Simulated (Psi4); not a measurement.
# Run report: BH2F, excited-state calculation (part 1 of 2)

The run: excited-state calculation of BH2F, SMILES BF. Method and program: EOM-CCSD/jun-cc-pV(D+d)Z, RHF (Psi4 1.11).

The atoms were displaced at random from an optimised geometry.

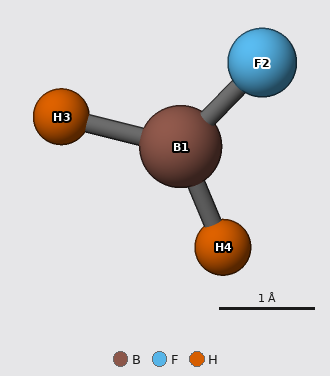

Fig. 1: The structure as given in the input (ball-and-stick view, seen at a tilt; atoms are numbered from 1 in the order of the input). Bond lengths as drawn: B–F 1.30 Å and B–H 1.18 to 1.30 Å.

Input file (calc.py):
```python
import psi4

psi4.set_memory('1600 MB')
psi4.set_num_threads(1)
psi4.core.set_output_file('bfh2.out', False)

molecule = psi4.geometry("""
0 1
B     -0.011860    -0.015823    -0.074399
F      1.110422    -0.296334     0.512364
H     -1.074558    -0.709704     0.198232
H      0.018343     0.887315    -0.834491
symmetry c1
""")

psi4.set_options({
    'basis': 'jun-cc-pV(D+d)Z',
    'scf_type': 'pk',
    'roots_per_irrep': [3],
})

energy_value = psi4.energy("eom-ccsd")
print(f'total energy {energy_value:.8f} hartree = {energy_value * 27.211386:.5f} eV')
```

Machine: 1 thread of AMD EPYC (Zen 3), 24 GiB of memory available, shared host.

Launch command:
```bash
python calc.py
```

Output:
```
=> Loading Basis Set <=

    Name: JUN-CC-PV(D+D)Z
    Role: ORBITAL
    Keyword: BASIS

         ---------------------------------------------------------
                                   SCF
                              RHF Reference
                        1 Threads,   1525 MiB Core
         ---------------------------------------------------------

  ==> Geometry <==

    Molecular point group: c1
    Full point group: C1

    Geometry (in Angstrom), charge = 0, multiplicity = 1:

       Center              X                  Y                   Z               Mass
    ------------   -----------------  -----------------  -----------------  -----------------
         B           -0.633318692554     0.159832286575    -0.332765990423    11.009305360000
         F            0.488963307446    -0.120678713425     0.253997009577    18.998403162730
         H           -1.696016692554    -0.534048713425    -0.060134990423     1.007825032230
         H           -0.603115692554     1.062970286575    -1.092857990423     1.007825032230

  Running in c1 symmetry.

  Rotational constants: A =      6.98491  B =      1.09137  C =      0.94389 [cm^-1]
  Rotational constants: A = 209402.41045  B =  32718.32197  C =  28297.08950 [MHz]
  Nuclear repulsion =   27.267864035799608

  Charge       = 0
  Multiplicity = 1
  Electrons    = 16
  Nalpha       = 8
  Nbeta        = 8

  ==> Algorithm <==

  SCF Algorithm Type is PK.
  DIIS enabled.
  MOM disabled.
  Fractional occupation disabled.
  Guess Type is SAD.
  Energy threshold   = 1.00e-08
  Density threshold  = 1.00e-08
  Integral threshold = 1.00e-12

  ==> Primary Basis <==

  Basis Set: JUN-CC-PV(D+D)Z
    Blend: JUN-CC-PV(D+D)Z
    Number of shells: 22
    Number of basis functions: 46
    Number of Cartesian functions: 48
    Spherical Harmonics?: true
    Max angular momentum: 2

  ==> Integral Setup <==

  Using in-core PK algorithm.
   Calculation information:
      Number of atoms:                   4
      Number of AO shells:              22
      Number of primitives:             58
      Number of atomic orbitals:        48
      Number of basis functions:        46

      Integral cutoff                 1.00e-12
      Number of threads:                 1

  Performing in-core PK
  Using 1169642 doubles for integral storage.
  We computed 32131 shell quartets total.
  Whereas there are 32131 unique shell quartets.

  ==> DiskJK: Disk-Based J/K Matrices <==

    J tasked:                  Yes
    K tasked:                  Yes
    wK tasked:                  No
    Memory [MiB]:             1144
    Schwarz Cutoff:          1E-12

  Minimum eigenvalue in the overlap matrix is 2.3477956813E-03.
  Reciprocal condition number of the overlap matrix is 4.6469027719E-04.
    Using symmetric orthogonalization.

  ==> Pre-Iterations <==

  SCF Guess: Superposition of Atomic Densities via on-the-fly atomic UHF (no occupation information).

   -------------------------
    Irrep   Nso     Nmo
   -------------------------
     A         46      46
   -------------------------
    Total      46      46
   -------------------------

  ==> Iterations <==

                        Total Energy        Delta E     RMS |[F,P]|

   @RHF iter SAD:  -124.50923064567731   -1.24509e+02   0.00000e+00
   @RHF iter   1:  -125.29915310101011   -7.89922e-01   5.67413e-03 DIIS/ADIIS
   @RHF iter   2:  -125.31515289329030   -1.59998e-02   3.60752e-03 DIIS/ADIIS
   @RHF iter   3:  -125.32358220513977   -8.42931e-03   3.07465e-04 DIIS/ADIIS
   @RHF iter   4:  -125.32372416188582   -1.41957e-04   3.37523e-05 DIIS
   @RHF iter   5:  -125.32372654642080   -2.38453e-06   1.04161e-05 DIIS
   @RHF iter   6:  -125.32372681832169   -2.71901e-07   2.40617e-06 DIIS
   @RHF iter   7:  -125.32372683339626   -1.50746e-08   4.40251e-07 DIIS
   @RHF iter   8:  -125.32372683390892   -5.12657e-10   5.87997e-08 DIIS
   @RHF iter   9:  -125.32372683391802   -9.09495e-12   1.22584e-08 DIIS
   @RHF iter  10:  -125.32372683391856   -5.40012e-13   1.93061e-09 DIIS
  Energy and wave function converged.

  ==> Post-Iterations <==

    Orbital Energies [Eh]
    ---------------------

    Doubly Occupied:

       1A    -26.325268     2A     -7.689112     3A     -1.642395
       4A     -0.806746     5A     -0.717742     6A     -0.687498
       7A     -0.621135     8A     -0.476891

    Virtual:

       9A      0.042264    10A      0.057572    11A      0.063148
      12A      0.069249    13A      0.129222    14A      0.244872
      15A      0.259658    16A      0.286197    17A      0.289742
      18A      0.290318    19A      0.361431    20A      0.429351
      21A      0.501464    22A      0.545414    23A      0.665945
      24A      0.756460    25A      0.823889    26A      0.833883
      27A      0.900934    28A      1.015947    29A      1.288807
      30A      1.367979    31A      1.393502    32A      1.694969
      33A      1.720673    34A      1.779625    35A      1.785708
      36A      1.916900    37A      1.955579    38A      2.189706
      39A      2.393446    40A      2.553370    41A      2.704667
      42A      3.979793    43A      4.014320    44A      4.140524
      45A      4.324016    46A      4.539122

    Final Occupation by Irrep:
              A
    DOCC [     8 ]
    NA   [     8 ]
    NB   [     8 ]

  @RHF Final Energy:  -125.32372683391856

   => Energetics <=

    Nuclear Repulsion Energy =             27.2678640357996080
    One-Electron Energy =                -227.2496061541908432
    Two-Electron Energy =                  74.6580152844726683
    Total Energy =                       -125.3237268339185562

Computation Completed

Properties will be evaluated at   0.000000,   0.000000,   0.000000 [a0]

Properties computed using the SCF density matrix

 Multipole Moments:

 ------------------------------------------------------------------------------------
     Multipole            Electronic (a.u.)      Nuclear  (a.u.)        Total (a.u.)
 ------------------------------------------------------------------------------------

 L = 1.  Multiply by 2.5417464519 to convert [e a0] to [Debye]
 Dipole X            :          1.7099021           -2.0126643           -0.3027622
 Dipole Y            :         -0.3474105            0.4572657            0.1098552
 Dipole Z            :          0.8120036           -1.0031608           -0.1911573
 Magnitude           :                                                    0.3745320

 ------------------------------------------------------------------------------------

	total time  =          1 seconds =       0.02 minutes
 MINTS: Wrapper to libmints.

   Calculation information:
      Number of threads:                 1
      Number of atoms:                   4
      Number of AO shells:              22
      Number of SO shells:              22
      Number of primitives:             58
      Number of atomic orbitals:        48
      Number of basis functions:        46

      Number of irreps:                  1
      Integral cutoff                 1.00e-12
      Number of functions per irrep: [  46 ]

 OEINTS: Overlap, kinetic, potential, dipole, and quadrupole integrals
         stored in file 35.

      Computing two-electron integrals...done
      Computed 559317 non-zero two-electron integrals.
        Stored in file 33.

	Wfn Parameters:
	--------------------
	Wavefunction         = CCSD
	Number of irreps     = 1
	Number of MOs        = 46
	Number of active MOs = 46
	AO-Basis             = NONE
	Semicanonical        = false
	Reference            = RHF
	Print Level          = 1

	IRREP	# MOs	# FZDC	# DOCC	# SOCC	# VIRT	# FZVR
	-----	-----	------	------	------	------	------
	 A	   46	    0	    8	    0	    38	    0
	Transforming integrals...
	IWL integrals will be deleted.
	(OO|OO)...
	Presorting SO-basis two-electron integrals.
	Sorting File: SO Ints (nn|nn) nbuckets = 1
	Constructing frozen core operators
	Starting first half-transformation.
	Sorting half-transformed integrals.
	First half integral transformation complete.
	Starting second half-transformation.
	Two-electron integral transformation complete.
	(OO|OV)...
	Starting second half-transformation.
	Two-electron integral transformation complete.
	(OO|VV)...
	Starting second half-transformation.
	Two-electron integral transformation complete.
	(OV|OO)...
	Starting first half-transformation.
	Sorting half-transformed integrals.
	First half integral transformation complete.
	Starting second half-transformation.
	Two-electron integral transformation complete.
	(OV|OV)...
	Starting second half-transformation.
	Two-electron integral transformation complete.
	(OV|VV)...
	Starting second half-transformation.
	Two-electron integral transformation complete.
	(VV|OO)...
	Starting first half-transformation.
	Sorting half-transformed integrals.
	First half integral transformation complete.
	Starting second half-transformation.
	Two-electron integral transformation complete.
	(VV|OV)...
	Starting second half-transformation.
	Two-electron integral transformation complete.
	(VV|VV)...
	Starting second half-transformation.
	Two-electron integral transformation complete.
	Frozen core energy     =      0.00000000000000

	Size of irrep 0 of <ab|cd> integrals:      2.085 (MW) /     16.681 (MB)
	Total:                                     2.085 (MW) /     16.681 (MB)

	Size of irrep 0 of <ia|bc> integrals:      0.439 (MW) /      3.512 (MB)
	Total:                                     0.439 (MW) /      3.512 (MB)

	Size of irrep 0 of tijab amplitudes:       0.092 (MW) /      0.739 (MB)
	Total:                                     0.092 (MW) /      0.739 (MB)

	Nuclear Rep. energy          =     27.26786403579961
	SCF energy                   =   -125.32372683391856
	One-electron energy          =   -227.24960622628276
	Two-electron energy          =     74.65801535656469
	Reference energy             =   -125.32372683391846

	total time  =          1 seconds =       0.02 minutes
            **************************
            *                        *
            *        CCENERGY        *
            *                        *
            **************************

    Nuclear Rep. energy (wfn)     =   27.267864035799608
    SCF energy          (wfn)     = -125.323726833918556
    Reference energy    (file100) = -125.323726833918457

    Input parameters:
    -----------------
    Wave function   =     CCSD
    Reference wfn   =     RHF
    Brueckner       =     No
    Memory (Mbytes) =     1600.0
    Maxiter         =     50
    R_Convergence   =     1.0e-07
    E_Convergence   =     1.0e-06
    Restart         =     Yes
    DIIS            =     Yes
    AO Basis        =     NONE
    ABCD            =     NEW
    Cache Level     =     2
    Cache Type      =     LOW
    Print Level     =     1
    Num. of threads =     1
    # Amps to Print =     10
    Print MP2 Amps? =     No
    Analyze T2 Amps =     No
    Print Pair Ener =     No
    Local CC        =     No
    SCS-MP2         =     False
    SCSN-MP2        =     False
    SCS-CCSD        =     False

MP2 correlation energy -0.2825408382589711
                Solving CC Amplitude Equations
                ------------------------------
  Iter             Energy              RMS        T1Diag      D1Diag    New D1Diag    D2Diag
  ----     ---------------------    ---------   ----------  ----------  ----------   --------
     0        -0.282540838258971    0.000e+00    0.000000    0.000000    0.000000    0.107854
     1        -0.290090315412810    5.688e-02    0.010039    0.031124    0.031124    0.130246
     2        -0.298067327310876    1.865e-02    0.009837    0.031412    0.031412    0.137236
     3        -0.300150301686903    9.005e-03    0.011890    0.038993    0.038993    0.141025
     4        -0.300056821909964    2.165e-03    0.012412    0.041332    0.041332    0.141184
     5        -0.300072838409634    8.695e-04    0.012617    0.042400    0.042400    0.141137
     6        -0.300084750840700    2.584e-04    0.012680    0.042750    0.042750    0.141106
     7        -0.300080075907494    6.608e-05    0.012687    0.042801    0.042801    0.141095
     8        -0.300079391833632    1.887e-05    0.012688    0.042812    0.042812    0.141093
     9        -0.300079904811664    6.440e-06    0.012688    0.042814    0.042814    0.141093
    10        -0.300079744624533    2.229e-06    0.012688    0.042815    0.042815    0.141093
    11        -0.300079755321075    7.433e-07    0.012688    0.042815    0.042815    0.141093
    12        -0.300079747445237    2.357e-07    0.012688    0.042815    0.042815    0.141093
    13        -0.300079748767225    7.407e-08    0.012688    0.042815    0.042815    0.141093

    Iterations converged.
```

The Psi4 run behind this (4 atoms in its input) needed 15 s (wall time) on one thread of AMD EPYC 7B13 (Zen 3). The machine was shared, so the time is rough.
